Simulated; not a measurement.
## Geometry relaxation, with input and output: Zr₂Au (part 1 of 2)

Zr₂Au (I4/mmm, 3 atoms in the cell), computed with DFT, PBE, all-electron LAPW, non-relativistic.

The run did not end well. It belongs to a series of runs on one base structure; here: no relativity, cell and atoms relaxed. Figures and captions count atoms from 1; the log counts them from 0 in places.

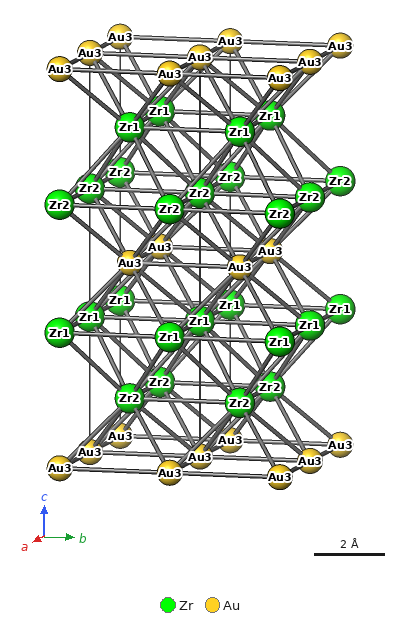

Figure 1. The input geometry (ball-and-stick view of the cell 2 times as large as that of the calculation, set on its symmetry axes, repeated 2 × 2 × 1, seen slightly off an axis; atoms are numbered from 1 in the order of the input).

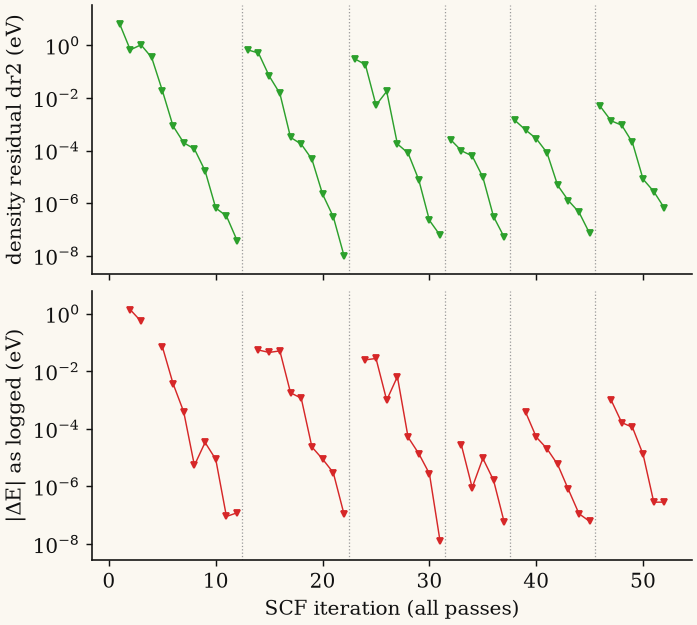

Figure 2. Convergence of the self-consistent field: density residual dr2 and size of the energy change against the SCF iteration. Dotted lines part the SCF passes that the log prints in full.

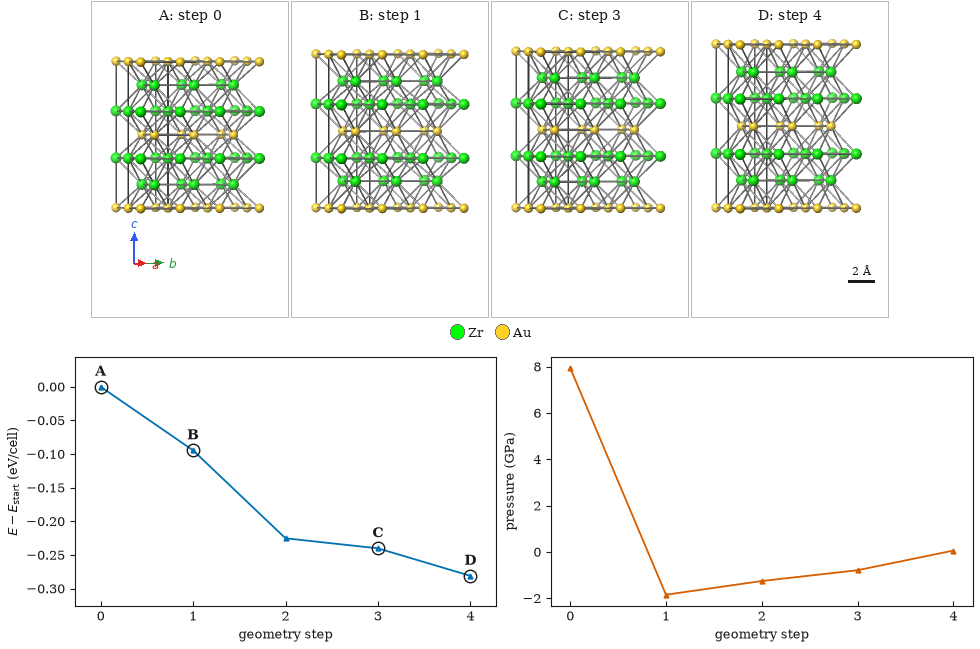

Figure 3. Frames of the relaxation (ball-and-stick view of the cell 2 times as large as that of the calculation, set on its symmetry axes, repeated 2 × 3 × 1, seen at an oblique angle) above the curves, on which the letters mark them (the first geometry is step 0 here and step 1 in the log).

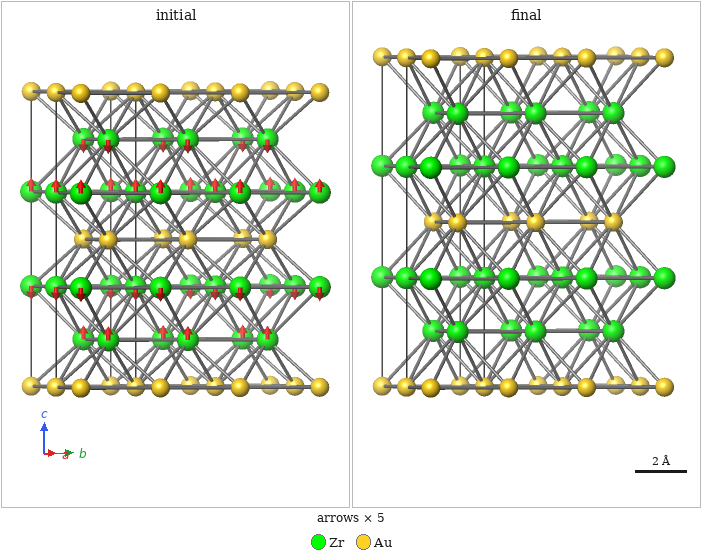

Figure 4. Before (left) and after (right) the relaxation, at one scale (ball-and-stick view of the cell 2 times as large as that of the calculation, set on its symmetry axes, repeated 2 × 3 × 1, seen at an oblique angle). The red arrows give the displacements (without the part carried along by the change of the cell), magnified 5 times. The run was cut off at its time limit before the relaxation converged, so the last structure is only a point on the way. The largest moves relative to the cell, 0.11 Å, are those of Zr1 and Zr2. Au stays in place. Cell: a = b 3.307 → 3.235 Å (−2.2 %), c 11.693 → 13.066 Å (+11.7 %). Volume +6.9 %. Among the contacts that change: Zr1–Au3 2.998 → 3.180 Å, Zr1–Zr1 3.307 → 3.235 Å, Au3–Au3 3.307 → 3.235 Å, Zr1–Zr2 3.140 → 3.117 Å. The space group stays I4/mmm (No. 139). Over 4 geometry steps the energy falls by 0.281 eV per cell of the calculation. Largest force component: 1.1 eV/Å at the start, 0.0015 eV/Å at the end. Pressure: 7.95 GPa at the start and 0.06 GPa at the end. (Atoms are counted from 1 in the order of the input.)

The input and output of the run follow.

### The input
```yaml
crystal:
  lattice:
    - [-1.6536839717, 1.6536839717, 5.8464750853]
    - [1.6536839717, -1.6536839717, 5.8464750853]
    - [1.6536839717, 1.6536839717, -5.8464750853]
  atoms:
    - { symbol: Zr, position: [0.3396132966, 0.3396132966, 0.0] }
    - { symbol: Zr, position: [0.6603867034, 0.6603867034, 0.0] }
    - { symbol: Au, position: [0.0, 0.0, 0.0] }
kpoints:
  mp_grid: { grid: [15, 15, 15] }
scf:
  occupations: { method: fermi_dirac, width: 0.05 }
hamiltonian:
  xc: pbe
  pseudopotentials:
    kind: all_electron
    lapw: { basis_error: 0.0005 }
    relativity: none
output:
  forces: true
  stress: true
  eigenvalues: true
relax:
  f_tol: 0.005
  max_steps: 20
  cell: {}
```

Launch command:
```bash
dft run input.yaml --threads 1 --pin off --max-ram 3072MiB --backend cpu --events-out ev --progress --plain --runs-dir out
```

### Output
```
The last accepted step is kept in [file] (removed where the run ends without a failure and the disk answers)
LAPW: plane waves up to 7.930 Å⁻¹, error target 5.0e-4 eV per atom; Zr in spheres of 1.397 Å, 30 of its electrons in bands, Dirac shells []; Au in spheres of 1.511 Å, 43 of its electrons in bands, Dirac shells [] (how accurate: hamiltonian.pseudopotentials.lapw.basis_error, Limitations)
Engine: dft, aarch64-unknown-linux-gnu
Pseudopotentials: kind: all_electron
Pseudopotential: Zr, LAPW, valence charge 30, lapw/all_electron/none/Zr, Schrödinger's equation, point nucleus
Pseudopotential: Au, LAPW, valence charge 43, lapw/all_electron/none/Au, Schrödinger's equation, point nucleus
Functional definition: PBE
  parameter kappa = 0.804
  parameter beta = 0.06672455060314922
  exchange = pbe_x(kappa = kappa, mu = beta*pi^2/3)
  correlation = pbe_c(beta = beta)
Crystal: 3 atoms, lattice volume = 63.953 Å³
Basis set: ecut = 239.56723986177442 eV, 527 PW (Γ), FFT grids on a1+a3, a2+a3, a3, exchange–correlation at level 2
Bands: 62, of which v1, the nominal top of the filled ones, is band 52 counted from 1 (51 counted from 0)
Symmetry: 16 space group operations
Space group: I4/mmm (ITA 139), of the structure as read, at distance tolerance 4.0e-5 Å
k-points: 288 of 3375
Non-local potential: Zr, projectors of the file, none
Non-local potential: Au, projectors of the file, none
Initial density: superposition of atomic densities (chi_scale 0.1, normalization cell, long waves kept (reshape's long-wave potential 0.14 eV rms))
Initial wavefunctions: plane waves of lowest kinetic energy (no species holds an atomic orbital)
Functional: x = pbe(κ = 0.804, μ = 0.2195149727645171), c = pbe(β = 0.06672455060314922)
iter 1 solved again at ethr=6.44e-3 eV; its pass at ethr=1.00e-1 eV (dr2=6.63e0 eV) is discarded
SCF iter   1: F=—  HF=-678944.704210 eV  |F-HF|=—  |Δ(HF+E_count)|=         —  Δρ=4.50e-2  dr2=6.63e0  ethr=6.44e-3  ⟨swp⟩=2.0  Hψ=103879  notcnv=0
preconditioner: auto → Kerker (q_TF=auto, 2.954 Å⁻¹)  [metal: Δε(μ)=0.006 eV  Ē_g=6.820 eV  σ=0.050 eV  W_gap=0.03  n_scr=32 (ndim 8)  ℏωp=20.2 eV  f_vac=0.000  D(μ)=2.28/eV (n_scr^D=20)]
SCF iter   2: F=—  HF=-678943.332324 eV  |F-HF|=—  |Δ(HF+E_count)|=    1.37e0  Δρ=1.94e-2  dr2=6.74e-1  ethr=6.44e-3  ⟨swp⟩=2.1  Hψ=48926  notcnv=0
SCF iter   3: F=—  HF=-678942.785891 eV  |F-HF|=—  |Δ(HF+E_count)|=   5.46e-1  Δρ=1.73e-2  dr2=1.05e0  ethr=6.54e-4  ⟨swp⟩=2.1  Hψ=56003  notcnv=0
SCF iter   4: F=—  HF=-678942.640773 eV  |F-HF|=—  |Δ(HF+E_count)|=         —  Δρ=9.26e-3  dr2=3.46e-1  ethr=6.54e-4  ⟨swp⟩=2.0  Hψ=48139  notcnv=0
the basis was enlarged: its passes take 760.2 KiB over the memory plan, 1 of 1 planned eigensolver slots
iter 5 solved again at ethr=1.86e-5 eV; its pass at ethr=3.36e-4 eV (dr2=1.92e-2 eV) is discarded
SCF iter   5: F=—  HF=-678942.569211 eV  |F-HF|=—  |Δ(HF+E_count)|=   7.16e-2  Δρ=2.40e-3  dr2=1.91e-2  ethr=1.86e-5  ⟨swp⟩=2.0  Hψ=88732  notcnv=0
SCF iter   6: F=—  HF=-678942.565463 eV  |F-HF|=—  |Δ(HF+E_count)|=   3.75e-3  Δρ=1.01e-3  dr2=8.61e-4  ethr=1.86e-5  ⟨swp⟩=2.0  Hψ=53372  notcnv=0
SCF iter   7: F=—  HF=-678942.565073 eV  |F-HF|=—  |Δ(HF+E_count)|=   3.90e-4  Δρ=4.25e-4  dr2=1.98e-4  ethr=8.35e-7  ⟨swp⟩=2.0  Hψ=53284  notcnv=0
SCF iter   8: F=—  HF=-678942.565068 eV  |F-HF|=—  |Δ(HF+E_count)|=   5.40e-6  Δρ=2.42e-4  dr2=1.15e-4  ethr=1.92e-7  ⟨swp⟩=2.0  Hψ=53283  notcnv=0
SCF iter   9: F=—  HF=-678942.565034 eV  |F-HF|=—  |Δ(HF+E_count)|=   3.38e-5  Δρ=9.98e-5  dr2=1.70e-5  ethr=1.12e-7  ⟨swp⟩=2.0  Hψ=53283  notcnv=0
SCF iter  10: F=—  HF=-678942.565025 eV  |F-HF|=—  |Δ(HF+E_count)|=   8.74e-6  Δρ=2.57e-5  dr2=6.51e-7  ethr=1.65e-8  ⟨swp⟩=2.0  Hψ=53284  notcnv=0
SCF iter  11: F=—  HF=-678942.565025 eV  |F-HF|=—  |Δ(HF+E_count)|=   9.08e-8  Δρ=1.39e-5  dr2=3.25e-7  ethr=6.32e-10  ⟨swp⟩=2.0  Hψ=53284  notcnv=0
SCF iter  12: F=-678942.565025 eV  HF=-678942.565025 eV  |F-HF|=4.07e-8  |Δ(HF+E_count)|=   1.22e-7  Δρ=5.13e-6  dr2=3.77e-8  ethr=3.15e-10  ⟨swp⟩=2.0  Hψ=53284  notcnv=0
SCF 1 converged in 12 iterations: F = -678942.565025 eV  dr2 = 3.77e-8
relax step   1: F+E_penalty+E_count = -678942.56502491 eV  Δ(F+E_penalty+E_count) = +0.000e0 eV  max|allowed force component| = 1.081e0 eV/Å  Δτ_max = 0.0000 Å  P = +7.949 GPa  Ω = 63.953 Å³  (12 SCF iters, accepted)
Crystal: 3 atoms, lattice volume = 71.387 Å³
Basis set: ecut = 222.6323476203596 eV, 527 PW (Γ), FFT grids on a1+a3, a2+a3, a3, exchange–correlation at level 2
Initial density: handed on by an earlier stage of this run
Initial wavefunctions: those handed on with the density
iter 1 solved again at ethr=6.54e-4 eV; its pass at ethr=1.00e-1 eV (dr2=6.74e-1 eV) is discarded
SCF iter   1: F=—  HF=-678942.813364 eV  |F-HF|=—  |Δ(HF+E_count)|=         —  Δρ=1.26e-2  dr2=6.75e-1  ethr=6.54e-4  ⟨swp⟩=2.8  Hψ=87051  notcnv=0
preconditioner: auto → Kerker (q_TF=auto, 2.900 Å⁻¹)  [metal: Δε(μ)=0.005 eV  Ē_g=7.045 eV  σ=0.050 eV  W_gap=0.03  n_scr=32 (ndim 8)  ℏωp=19.2 eV  f_vac=0.000  D(μ)=1.93/eV (n_scr^D=12)]
SCF iter   2: F=—  HF=-678942.758726 eV  |F-HF|=—  |Δ(HF+E_count)|=   5.46e-2  Δρ=9.90e-3  dr2=5.11e-1  ethr=6.54e-4  ⟨swp⟩=2.0  Hψ=50931  notcnv=0
SCF iter   3: F=—  HF=-678942.713586 eV  |F-HF|=—  |Δ(HF+E_count)|=   4.51e-2  Δρ=4.84e-3  dr2=6.85e-2  ethr=4.96e-4  ⟨swp⟩=2.0  Hψ=52392  notcnv=0
SCF iter   4: F=—  HF=-678942.662573 eV  |F-HF|=—  |Δ(HF+E_count)|=   5.10e-2  Δρ=1.74e-3  dr2=1.49e-2  ethr=6.65e-5  ⟨swp⟩=2.1  Hψ=54730  notcnv=0
iter 5 solved again at ethr=3.08e-7 eV; its pass at ethr=1.44e-5 eV (dr2=3.17e-4 eV) is discarded
SCF iter   5: F=—  HF=-678942.660783 eV  |F-HF|=—  |Δ(HF+E_count)|=   1.79e-3  Δρ=4.88e-4  dr2=3.17e-4  ethr=3.08e-7  ⟨swp⟩=2.0  Hψ=90288  notcnv=0
SCF iter   6: F=—  HF=-678942.659628 eV  |F-HF|=—  |Δ(HF+E_count)|=   1.16e-3  Δρ=3.56e-4  dr2=1.76e-4  ethr=3.08e-7  ⟨swp⟩=2.0  Hψ=53388  notcnv=0
SCF iter   7: F=—  HF=-678942.659605 eV  |F-HF|=—  |Δ(HF+E_count)|=   2.35e-5  Δρ=1.58e-4  dr2=4.66e-5  ethr=1.71e-7  ⟨swp⟩=2.0  Hψ=53388  notcnv=0
SCF iter   8: F=—  HF=-678942.659596 eV  |F-HF|=—  |Δ(HF+E_count)|=   8.92e-6  Δρ=3.65e-5  dr2=2.18e-6  ethr=4.53e-8  ⟨swp⟩=2.0  Hψ=53393  notcnv=0
SCF iter   9: F=—  HF=-678942.659593 eV  |F-HF|=—  |Δ(HF+E_count)|=   3.02e-6  Δρ=2.24e-5  dr2=3.05e-7  ethr=2.11e-9  ⟨swp⟩=2.1  Hψ=53420  notcnv=0
SCF iter  10: F=-678942.659593 eV  HF=-678942.659593 eV  |F-HF|=9.20e-9  |Δ(HF+E_count)|=   1.11e-7  Δρ=3.36e-6  dr2=1.02e-8  ethr=2.96e-10  ⟨swp⟩=3.0  Hψ=54687  notcnv=0
SCF 2 converged in 10 iterations: F = -678942.659593 eV  dr2 = 1.02e-8
relax step   2: F+E_penalty+E_count = -678942.65959268 eV  Δ(F+E_penalty+E_count) = -9.457e-2 eV  max|allowed force component| = 1.094e0 eV/Å  Δτ_max = 0.1724 Å  P = -1.847 GPa  Ω = 71.387 Å³  (10 SCF iters, accepted)
```

Run time: the run behind this (3 atoms in its input) was stopped at its time limit after 18 min of wall time on one thread of Arm Neoverse V2, with a peak memory of 2.3 GiB. The host was shared with other jobs. The program was a development build.
